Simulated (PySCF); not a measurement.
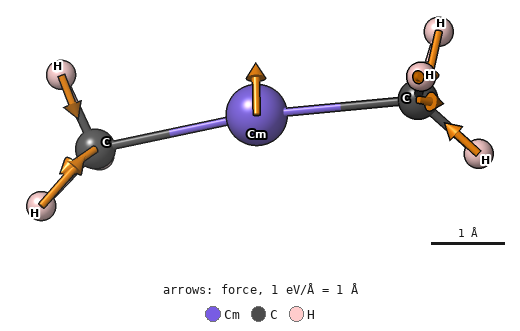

Starting geometry of C2H6Cm (charge +1, multiplicity 8) with the computed forces as orange arrows. The picture is a ball-and-stick view, seen at a tilt.

The start is a saddle point found before, displaced along its imaginary mode.

These are results of PySCF 2.14.0, UKS PBE0, Cm Stuttgart RSC 1997 with ECP60, C def2-SVP, H def2-SVP; non-relativistic Hamiltonian with scalar-relativistic core potentials; density fitting, not measurements. 

Question: Is this structure relaxed? If not, where do the atoms go?

Answer: It isn't relaxed: the largest force vector, on an H atom, is 0.95 eV/Å. The final displacements follow the starting forces only in part (cosine between the two patterns 0.49). An H atom moves most after the best rigid fit: 1.73 Å. By element the largest moves are H 1.73 Å, Cm 1.51 Å, C 0.74 Å. Some distances before and after: C–Cm 2.410 → 2.280 Å, C–H 1.149 → 1.106 Å, C–H 1.124 → 1.106 Å. Bond angles that change, for instance: C–Cm–C 173.4° → 94.8°, Cm–C–H 129.3° → 111.3°, Cm–C–H 95.4° → 112.5°. The energy falls by 1.567 eV in 41 geometry steps. Largest force component: 0.75 eV/Å at the start, 0.015 eV/Å at the end. The forces were under the threshold at step 37 (counted from 0), but the run went on from there. The run took 5.7 min on 4 threads of Arm Neoverse V1, on a shared host, peak memory 2 GiB.
